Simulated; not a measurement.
**What a change does: single-point calculation on C2H6Zn**

System: C2H6Zn.
Method of the first run: RKS PBE-D4/def2-TZVP.

Text and figures count atoms from 1; the logs count them from 0 in places.

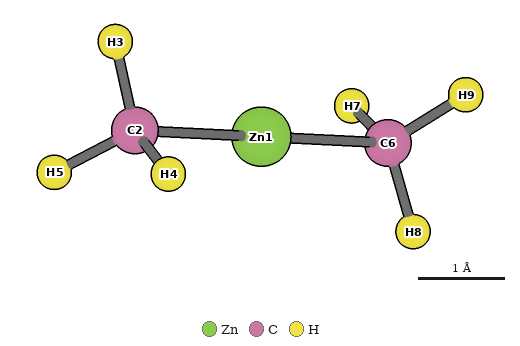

**Figure 1.** The input geometry (ball-and-stick view, seen at a tilt; atoms are numbered from 1 in the order of the input). Sticks mark near contacts. Bond lengths as drawn: C–H 1.10 Å and C–Zn 2.24 Å.

**Input file, the first run**
```yaml
crystal:
  periodic: [false, false, false]
  atoms:
    - { symbol: Zn, position_ang: [2.8e-05, 4.3e-05, 0.0] }
    - { symbol: C, position_ang: [-0.004087, -0.016705, 2.238421] }
    - { symbol: H, position_ang: [-0.440625, 0.910583, 2.638519] }
    - { symbol: H, position_ang: [1.018718, -0.107379, 2.633582] }
    - { symbol: H, position_ang: [-0.592541, -0.862177, 2.624953] }
    - { symbol: C, position_ang: [0.003994, 0.016708, -2.238421] }
    - { symbol: H, position_ang: [-1.022597, 0.020561, -2.634152] }
    - { symbol: H, position_ang: [0.517533, -0.870466, -2.638055] }
    - { symbol: H, position_ang: [0.519121, 0.908798, -2.624848] }
basis:
  gaussian: { orbitals: def2-TZVP }
hamiltonian:
  xc: pbe
  dispersion: d4
output:
  forces: true
```

Launched with:
```bash
dft run input.yaml --threads 1 --pin off --max-ram 2560MiB --backend cpu --events-out ev --progress --plain --runs-dir out
```

Hardware: 1 thread of AMD EPYC (Zen 3), 32 GiB of memory available, shared host.

**Output (the first run)**
```
Engine: dft, x86_64-unknown-linux-gnu
Functional definition: PBE
  parameter kappa = 0.804
  parameter beta = 0.06672455060314922
  exchange = pbe_x(kappa = kappa, mu = beta*pi^2/3)
  correlation = pbe_c(beta = beta)
1084 factors; their error is unknown
mean field evaluation 1: about -50557.2599 eV, gradient 1.1e2 eV
mean field evaluation 2: about -50481.1266 eV, gradient 2.0e2 eV
mean field evaluation 4: about -50579.9901 eV, gradient 2.8e1 eV
mean field evaluation 8: about -50581.2785 eV, gradient 1.7e-1 eV
mean field evaluation 16: about -50581.2508 eV, gradient 1.6e-4 eV
mean field -50581.25082617 eV, -1858.8266826584 hartree, gradient 1.7e-5 eV, S^2 0.000000; 0 other end points of the search recorded, 0 dependent functions left out
the calculation of the forces begins
reference -50581.25087059 eV, -1858.8266842908 hartree; 24, 24 occupied and 122, 122 virtual orbitals, 1084 factors
Total energy: -50581.35649589 eV, -1858.8305659490 hartree
Atom 0 at     0.000028     0.000043     0.000000 Å, force    -0.000213    -0.000071     0.000002 eV/Å
Atom 1 at    -0.004087    -0.016705     2.238421 Å, force     0.002352     0.009681    -1.295329 eV/Å
Atom 2 at    -0.440625     0.910583     2.638519 Å, force    -0.012392     0.029287    -0.244731 eV/Å
Atom 3 at     1.018718    -0.107379     2.633582 Å, force     0.030674    -0.000747    -0.244838 eV/Å
Atom 4 at    -0.592541    -0.862177     2.624953 Å, force    -0.016858    -0.023025    -0.245125 eV/Å
Atom 5 at     0.003994     0.016708    -2.238421 Å, force    -0.002286    -0.009672     1.295321 eV/Å
Atom 6 at    -1.022597     0.020561    -2.634152 Å, force    -0.030743    -0.001789     0.244844 eV/Å
Atom 7 at     0.517533    -0.870466    -2.638055 Å, force     0.014699    -0.028063     0.244705 eV/Å
Atom 8 at     0.519121     0.908798    -2.624848 Å, force     0.014767     0.024400     0.245151 eV/Å
Dipole moment:     0.000018     0.000005    -0.000000 e Å
```

The input of the second run differs as follows (lines with − go, lines with + come):
```diff
-    - { symbol: C, position_ang: [-0.004087, -0.016705, 2.238421] }
-    - { symbol: H, position_ang: [-0.440625, 0.910583, 2.638519] }
-    - { symbol: H, position_ang: [1.018718, -0.107379, 2.633582] }
-    - { symbol: H, position_ang: [-0.592541, -0.862177, 2.624953] }
-    - { symbol: C, position_ang: [0.003994, 0.016708, -2.238421] }
-    - { symbol: H, position_ang: [-1.022597, 0.020561, -2.634152] }
-    - { symbol: H, position_ang: [0.517533, -0.870466, -2.638055] }
-    - { symbol: H, position_ang: [0.519121, 0.908798, -2.624848] }
+    - { symbol: C, position_ang: [0.254451, -0.012779, 1.713656] }
+    - { symbol: H, position_ang: [-0.118785, 0.914056, 2.174284] }
+    - { symbol: H, position_ang: [1.324738, -0.102283, 1.95236] }
+    - { symbol: H, position_ang: [-0.269058, -0.858872, 2.183306] }
+    - { symbol: C, position_ang: [0.260636, 0.012794, -1.712726] }
+    - { symbol: H, position_ang: [-0.695709, 0.017756, -2.25668] }
+    - { symbol: H, position_ang: [0.826893, -0.874984, -2.031646] }
+    - { symbol: H, position_ang: [0.82848, 0.904277, -2.018201] }
```

Predict how the results change.

With the same method and basis, the second run lies 5.9 kcal/mol higher. The largest force goes from 1.295 to 4.336 eV/Å.

**Output (the second run)**
```
Engine: dft, x86_64-unknown-linux-gnu
Functional definition: PBE
  parameter kappa = 0.804
  parameter beta = 0.06672455060314922
  exchange = pbe_x(kappa = kappa, mu = beta*pi^2/3)
  correlation = pbe_c(beta = beta)
1084 factors; their error is unknown
mean field evaluation 1: about -50558.4049 eV, gradient 1.2e2 eV
mean field evaluation 2: about -50517.6764 eV, gradient 2.1e2 eV
mean field evaluation 4: about -50580.4428 eV, gradient 1.9e1 eV
mean field evaluation 8: about -50580.9818 eV, gradient 3.1e-1 eV
mean field evaluation 16: about -50580.9819 eV, gradient 2.2e-5 eV
mean field -50580.98192792 eV, -1858.8168008300 hartree, gradient 2.2e-5 eV, S^2 0.000000; 0 other end points of the search recorded, 0 dependent functions left out
the calculation of the forces begins
reference -50580.98197158 eV, -1858.8168024346 hartree; 24, 24 occupied and 122, 122 virtual orbitals, 1084 factors
Total energy: -50581.10251166 eV, -1858.8212322006 hartree
Atom 0 at     0.000028     0.000043     0.000000 Å, force    -0.279636     0.000351    -0.000004 eV/Å
Atom 1 at     0.254451    -0.012779     1.713656 Å, force     0.023228    -0.032991     4.334449 eV/Å
Atom 2 at    -0.118785     0.914056     2.174284 Å, force     0.033095    -0.024873     0.289985 eV/Å
Atom 3 at     1.324738    -0.102283     1.952360 Å, force     0.031421    -0.003888     0.054928 eV/Å
Atom 4 at    -0.269058    -0.858872     2.183306 Å, force     0.044489     0.024159     0.313792 eV/Å
Atom 5 at     0.260636     0.012794    -1.712726 Å, force     0.032992     0.032236    -4.335470 eV/Å
Atom 6 at    -0.695709     0.017756    -2.256680 Å, force     0.091150     0.002890    -0.379725 eV/Å
Atom 7 at     0.826893    -0.874984    -2.031646 Å, force     0.011531    -0.015575    -0.139246 eV/Å
Atom 8 at     0.828480     0.904277    -2.018201 Å, force     0.011731     0.017690    -0.138708 eV/Å
Dipole moment:    -0.067351     0.000031    -0.000212 e Å
```

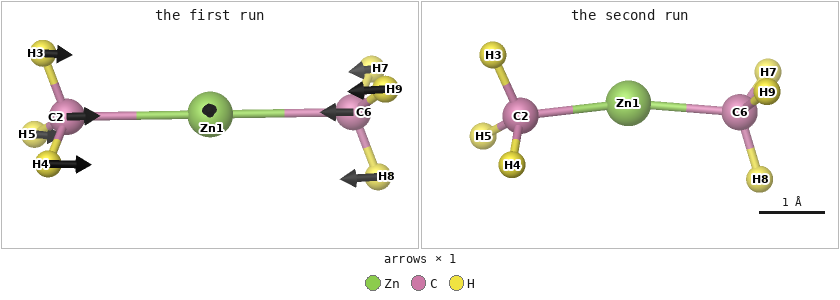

**Figure 2.** The two input geometries at one scale (ball-and-stick view, seen on its broad side). The black arrows on the first give the shifts of the atoms after the best rigid fit, at true length. H4 moves most after the best rigid fit: 0.68 Å. By element the largest moves are H 0.68 Å, C 0.53 Å, Zn 0.27 Å. Among the contacts that change: Zn1–C2 2.238 → 1.732 Å.

**The two runs side by side**

| quantity | the first run | the second run |
| --- | --- | --- |
| outcome | converged | converged |
| total energy (hartree) | −1858.830566 | −1858.821232 |
| largest force (eV/Å) | 1.295 | 4.336 |
| basis functions | 146 | 146 |
| wall time (shared host) | 3.7 s | 3.3 s |
